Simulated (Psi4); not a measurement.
# Frequency calculation of CH3LiS (part 1 of 3)

System: CH3LiS.
Method: HF/6-31G*, RHF (Psi4 1.11).

The geometry was optimised with hf/6-31G*.

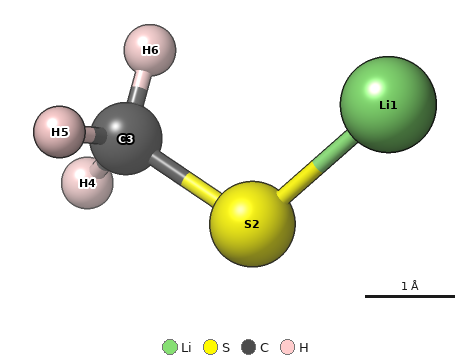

The structure as given in the input (ball-and-stick view, seen at a tilt; atoms are numbered from 1 in the order of the input). Sticks mark near contacts. Bond lengths as drawn: C–H 1.08 Å, C–S 1.83 Å and Li–S 2.18 Å.

## Input (input.in)
```
memory 1.6 GB

molecule molecule1 {
  Li    -4.79449785    -0.71218864     2.51463777
  S     -2.04341755    -1.39249005    -0.47934793
  C      0.39646832     1.06713590    -0.39202746
  H      2.19219947     0.24446064    -0.92203895
  H     -0.04382653     2.55747219    -1.72301071
  H      0.61010753     1.89989096     1.46730620
  units bohr
  symmetry c1
}

set {
  basis 6-31G*
  rotational_symmetry_number 1
}

E, wfn = freq("hf", return_wfn=True)
```

Machine: 1 thread of Intel Xeon @ 2.50GHz (Skylake/Cascade Lake), 192 GiB of memory available, shared host.

Launch command:
```bash
psi4 -i input.in -o input.out -n 1
```

## Output
```
Psi4 1.11 release

gradient() will perform analytic gradient computation.

   => Loading Basis Set <=

    Name: 6-31G*
    Role: ORBITAL
    Keyword: BASIS

         ---------------------------------------------------------
                                   SCF
                              RHF Reference
                        1 Threads,   1525 MiB Core
         ---------------------------------------------------------

  ==> Geometry <==

    Molecular point group: c1
    Full point group: C1

    Geometry (in Bohr), charge = 0, multiplicity = 1:

       Center              X                  Y                   Z               Mass
    ------------   -----------------  -----------------  -----------------  -----------------
         LI          -3.101659563999    -0.120217800534     2.580814870620     7.016003436600
         S           -0.350579263999    -0.800519210534    -0.413170829380    31.972071174400
         C            2.089306606001     1.659106739466    -0.325850359380    12.000000000000
         H            3.885037756001     0.836431479466    -0.855861849380     1.007825032230
         H            1.649011756001     3.149443029466    -1.656833609380     1.007825032230
         H            2.302945816001     2.491861799466     1.533483300620     1.007825032230

  Running in c1 symmetry.

  Rotational constants: A =      0.85809  B =      0.28339  C =      0.22176 [cm^-1]
  Rotational constants: A =  25724.84495  B =   8495.82197  C =   6648.12824 [MHz]
  Nuclear repulsion =   63.660085452201336

  Charge       = 0
  Multiplicity = 1
  Electrons    = 28
  Nalpha       = 14
  Nbeta        = 14

  ==> Algorithm <==

  SCF Algorithm Type is DF.
  DIIS enabled.
  MOM disabled.
  Fractional occupation disabled.
  Guess Type is SAD.
  Energy threshold   = 1.00e-08
  Density threshold  = 1.00e-08
  Integral threshold = 1.00e-12

  ==> Primary Basis <==

  Basis Set: 6-31G*
    Blend: 6-31G*
    Number of shells: 26
    Number of basis functions: 55
    Number of Cartesian functions: 55
    Spherical Harmonics?: false
    Max angular momentum: 2

   => Loading Basis Set <=

    Name: (6-31G* AUX)
    Role: JKFIT
    Keyword: DF_BASIS_SCF

  ==> Integral Setup <==

  DFHelper Memory: AOs need 0.009 GiB; user supplied 1.118 GiB.
  SCF_SUBTYPE=INCORE selected. In-core MEM_DF algorithm will be used.
  Using in-core AOs.

  ==> MemDFJK: Density-Fitted J/K Matrices <==

    J tasked:                   Yes
    K tasked:                   Yes
    wK tasked:                   No
    Memory [MiB]:              1144
    Algorithm:                 Core
    Schwarz Cutoff:           1E-12
    Mask sparsity (%):       0.0661
    Fitting Condition:        1E-10

   => Auxiliary Basis Set <=

  Basis Set: (6-31G* AUX)
    Blend: CC-PVDZ-JKFIT + DEF2-UNIVERSAL-JKFIT
    Number of shells: 104
    Number of basis functions: 346
    Number of Cartesian functions: 346
    Spherical Harmonics?: false
    Max angular momentum: 3

  Minimum eigenvalue in the overlap matrix is 5.5901887413E-03.
  Reciprocal condition number of the overlap matrix is 8.7737945159E-04.
    Using symmetric orthogonalization.

  ==> Pre-Iterations <==

  SCF Guess: Superposition of Atomic Densities via on-the-fly atomic UHF (no occupation information).

   -------------------------
    Irrep   Nso     Nmo
   -------------------------
     A         55      55
   -------------------------
    Total      55      55
   -------------------------

  ==> Iterations <==

                           Total Energy        Delta E     RMS |[F,P]|

   @DF-RHF iter SAD:  -443.92173105481919   -4.43922e+02   0.00000e+00
   @DF-RHF iter   1:  -444.52677656444575   -6.05046e-01   5.44638e-03 ADIIS/DIIS
   @DF-RHF iter   2:  -444.59048303685563   -6.37065e-02   2.15642e-03 ADIIS/DIIS
   @DF-RHF iter   3:  -444.59855735124444   -8.07431e-03   3.84816e-04 ADIIS/DIIS
   @DF-RHF iter   4:  -444.59913688559232   -5.79534e-04   9.51687e-05 DIIS
   @DF-RHF iter   5:  -444.59917634453393   -3.94589e-05   3.21181e-05 DIIS
   @DF-RHF iter   6:  -444.59918045824554   -4.11371e-06   9.87761e-06 DIIS
   @DF-RHF iter   7:  -444.59918119439243   -7.36147e-07   3.20856e-06 DIIS
   @DF-RHF iter   8:  -444.59918127209755   -7.77051e-08   6.55404e-07 DIIS
   @DF-RHF iter   9:  -444.59918127616754   -4.06999e-09   1.65801e-07 DIIS
   @DF-RHF iter  10:  -444.59918127642158   -2.54033e-10   5.12872e-08 DIIS
   @DF-RHF iter  11:  -444.59918127644175   -2.01794e-11   9.43922e-09 DIIS
  Energy and wave function converged.

  ==> Post-Iterations <==

    Orbital Energies [Eh]
    ---------------------

    Doubly Occupied:

       1A    -91.842002     2A    -11.210952     3A     -8.852937
       4A     -6.536248     5A     -6.534080     6A     -6.533548
       7A     -2.477831     8A     -0.960387     9A     -0.770663
      10A     -0.544938    11A     -0.541488    12A     -0.422947
      13A     -0.301669    14A     -0.279022

    Virtual:

      15A     -0.002053    16A      0.055763    17A      0.066799
      18A      0.113590    19A      0.184729    20A      0.200281
      21A      0.210411    22A      0.265498    23A      0.326558
      24A      0.338452    25A      0.359626    26A      0.391526
      27A      0.549092    28A      0.554129    29A      0.569356
      30A      0.580284    31A      0.613537    32A      0.663596
      33A      0.669270    34A      0.774513    35A      0.812595
      36A      0.866289    37A      0.879017    38A      0.919717
      39A      1.181841    40A      1.186119    41A      1.227351
      42A      1.235216    43A      1.252721    44A      1.256735
      45A      1.276681    46A      1.335320    47A      1.472728
      48A      1.542272    49A      2.039134    50A      2.047410
      51A      2.515552    52A      2.627034    53A      2.639304
      54A      4.411497    55A      4.666885

    Final Occupation by Irrep:
              A
    DOCC [    14 ]
    NA   [    14 ]
    NB   [    14 ]

  @DF-RHF Final Energy:  -444.59918127644175

   => Energetics <=

    Nuclear Repulsion Energy =             63.6600854522013364
    One-Electron Energy =                -740.9011142219424073
    Two-Electron Energy =                 232.6418474932993661
    Total Energy =                       -444.5991812764417546

Computation Completed

Properties will be evaluated at   0.000000,   0.000000,   0.000000 [a0]

Properties computed using the SCF density matrix

 Multipole Moments:

 ------------------------------------------------------------------------------------
     Multipole            Electronic (a.u.)      Nuclear  (a.u.)        Total (a.u.)
 ------------------------------------------------------------------------------------

 L = 1.  Multiply by 2.5417464519 to convert [e a0] to [Debye]
 Dipole X            :         -7.1035127            5.4585880           -1.6449246
 Dipole Y            :         -2.5016872            3.2634160            0.7617288
 Dipole Z            :          3.9175157           -1.8026030            2.1149127
 Magnitude           :                                                    2.7854736

 ------------------------------------------------------------------------------------

	total time  =          2 seconds =       0.03 minutes

         ------------------------------------------------------------
                                   SCF GRAD
         ------------------------------------------------------------

  ==> Geometry <==

    Molecular point group: c1
    Full point group: C1

    Geometry (in Bohr), charge = 0, multiplicity = 1:

       Center              X                  Y                   Z               Mass
    ------------   -----------------  -----------------  -----------------  -----------------
         LI          -3.101659563999    -0.120217800534     2.580814870620     7.016003436600
         S           -0.350579263999    -0.800519210534    -0.413170829380    31.972071174400
         C            2.089306606001     1.659106739466    -0.325850359380    12.000000000000
         H            3.885037756001     0.836431479466    -0.855861849380     1.007825032230
         H            1.649011756001     3.149443029466    -1.656833609380     1.007825032230
         H            2.302945816001     2.491861799466     1.533483300620     1.007825032230

  Nuclear repulsion =   63.660085452201336

  ==> Basis Set <==

  Basis Set: 6-31G*
    Blend: 6-31G*
    Number of shells: 26
    Number of basis functions: 55
    Number of Cartesian functions: 55
    Spherical Harmonics?: false
    Max angular momentum: 2

  ==> DFJKGrad: Density-Fitted SCF Gradients <==

    Gradient:                    1
    J tasked:                  Yes
    K tasked:                  Yes
    wK tasked:                  No
    Integrals threads:           1
    Memory [MiB]:             1144
    Schwarz Cutoff:          1E-12
    Fitting Condition:       1E-10

   => Auxiliary Basis Set <=

  Basis Set: (6-31G* AUX)
    Blend: CC-PVDZ-JKFIT + DEF2-UNIVERSAL-JKFIT
    Number of shells: 104
    Number of basis functions: 346
    Number of Cartesian functions: 346
    Spherical Harmonics?: false
    Max angular momentum: 3

  -Total Gradient:
     Atom            X                  Y                   Z
    ------   -----------------  -----------------  -----------------
       1        0.000010489496    -0.000002246785    -0.000005531725
       2       -0.000006395440    -0.000000754286     0.000001395301
       3       -0.000014801707     0.000008359740     0.000002761525
       4        0.000007686212    -0.000010858467     0.000001615202
       5        0.000000106304     0.000002765488    -0.000006304601
       6        0.000002915133     0.000002734311     0.000006064299

	total time  =          0 seconds =       0.00 minutes

  Based on options and gradient (rms=6.52E-06), recommend projecting translations and projecting rotations.
hessian() will perform analytic frequency computation.

   => Loading Basis Set <=

    Name: 6-31G*
    Role: ORBITAL
    Keyword: BASIS

         ---------------------------------------------------------
                                   SCF
                              RHF Reference
                        1 Threads,   1525 MiB Core
         ---------------------------------------------------------

  ==> Geometry <==

    Molecular point group: c1
    Full point group: C1

    Geometry (in Bohr), charge = 0, multiplicity = 1:

       Center              X                  Y                   Z               Mass
    ------------   -----------------  -----------------  -----------------  -----------------
         LI          -3.101659563999    -0.120217800534     2.580814870620     7.016003436600
         S           -0.350579263999    -0.800519210534    -0.413170829380    31.972071174400
         C            2.089306606001     1.659106739466    -0.325850359380    12.000000000000
         H            3.885037756001     0.836431479466    -0.855861849380     1.007825032230
         H            1.649011756001     3.149443029466    -1.656833609380     1.007825032230
         H            2.302945816001     2.491861799466     1.533483300620     1.007825032230

  Running in c1 symmetry.

  Rotational constants: A =      0.85809  B =      0.28339  C =      0.22176 [cm^-1]
  Rotational constants: A =  25724.84495  B =   8495.82197  C =   6648.12824 [MHz]
  Nuclear repulsion =   63.660085452201336

  Charge       = 0
  Multiplicity = 1
  Electrons    = 28
  Nalpha       = 14
  Nbeta        = 14

  ==> Algorithm <==

  SCF Algorithm Type is DF.
  DIIS enabled.
  MOM disabled.
  Fractional occupation disabled.
  Guess Type is SAD.
  Energy threshold   = 1.00e-08
  Density threshold  = 1.00e-08
  Integral threshold = 1.00e-12

  ==> Primary Basis <==

  Basis Set: 6-31G*
    Blend: 6-31G*
    Number of shells: 26
    Number of basis functions: 55
    Number of Cartesian functions: 55
    Spherical Harmonics?: false
    Max angular momentum: 2

   => Loading Basis Set <=

    Name: (6-31G* AUX)
    Role: JKFIT
    Keyword: DF_BASIS_SCF

  ==> Integral Setup <==

  DFHelper Memory: AOs need 0.009 GiB; user supplied 1.118 GiB.
  SCF_SUBTYPE=INCORE selected. In-core MEM_DF algorithm will be used.
  Using in-core AOs.

  ==> MemDFJK: Density-Fitted J/K Matrices <==

    J tasked:                   Yes
    K tasked:                   Yes
    wK tasked:                   No
    Memory [MiB]:              1144
    Algorithm:                 Core
    Schwarz Cutoff:           1E-12
    Mask sparsity (%):       0.0661
    Fitting Condition:        1E-10

   => Auxiliary Basis Set <=

  Basis Set: (6-31G* AUX)
    Blend: CC-PVDZ-JKFIT + DEF2-UNIVERSAL-JKFIT
    Number of shells: 104
    Number of basis functions: 346
    Number of Cartesian functions: 346
    Spherical Harmonics?: false
    Max angular momentum: 3

  Minimum eigenvalue in the overlap matrix is 5.5901887413E-03.
  Reciprocal condition number of the overlap matrix is 8.7737945159E-04.
    Using symmetric orthogonalization.

  ==> Pre-Iterations <==

  SCF Guess: Superposition of Atomic Densities via on-the-fly atomic UHF (no occupation information).
```

Timing: the Psi4 run behind this (6 atoms in its input) took 14 s (wall time) on one thread of Intel Xeon Platinum 8259CL (Skylake/Cascade Lake). The machine was shared, so the time is rough.
